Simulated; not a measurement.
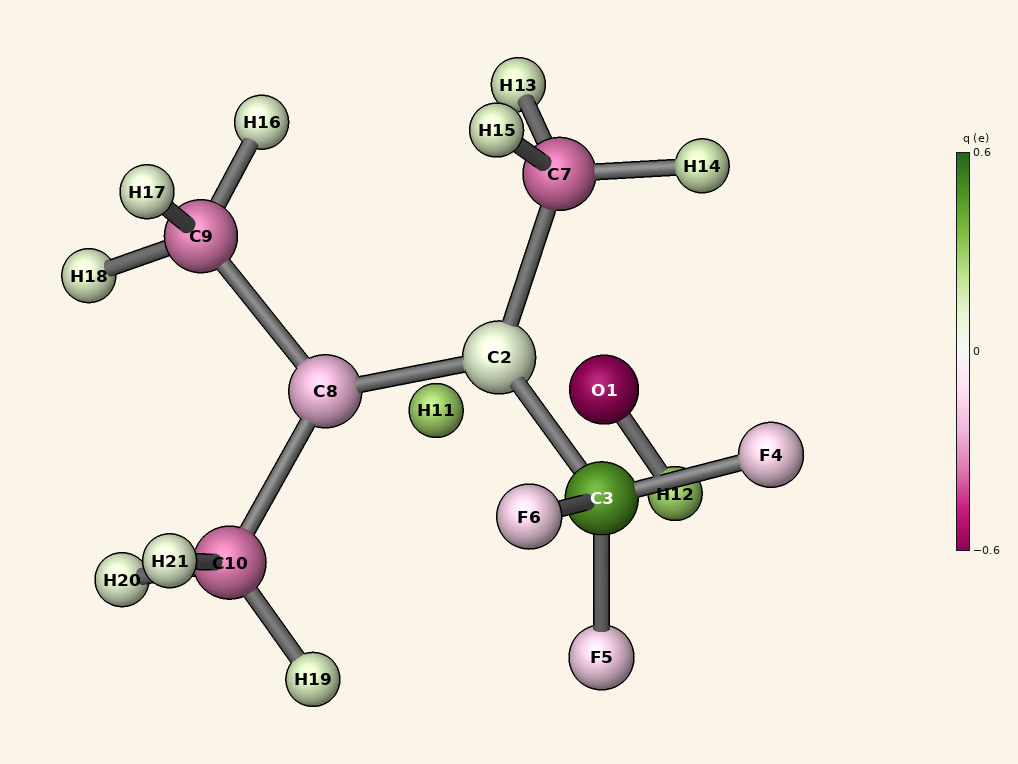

Atoms are coloured by their Mulliken charges. The geometry was computed by a saddle-point search with PBE0-D4/def2-TZVP. Method: RKS PBE0-D4/def2-TZVP.

> Which atom carries the highest charge (most positive or least negative)?

C3 (0.46 e).

> And the lowest?

O1 (−0.58 e).

List the Mulliken charges.

```
atom  value (e)
  O1      −0.58
  C2       0.11
  C3       0.46
  F4      −0.16
  F5      −0.16
  F6      −0.16
  C7      −0.36
  C8      −0.23
  C9      −0.34
 C10      −0.35
 H11       0.28
 H12       0.30
 H13       0.14
 H14       0.16
 H15       0.14
 H16       0.12
 H17       0.11
 H18       0.13
 H19       0.14
 H20       0.12
 H21       0.12
```

Mulliken values depend strongly on the basis set and can even reverse the polarity of a bond.

Cost: the PBE0-D4/def2-TZVP vibrational analysis behind this (21 atoms in its input) took 14 min of wall time on one NVIDIA H100 GPU, with 4 threads (processor not recorded). The GPU was shared, so the time is rough. The program was a development build.
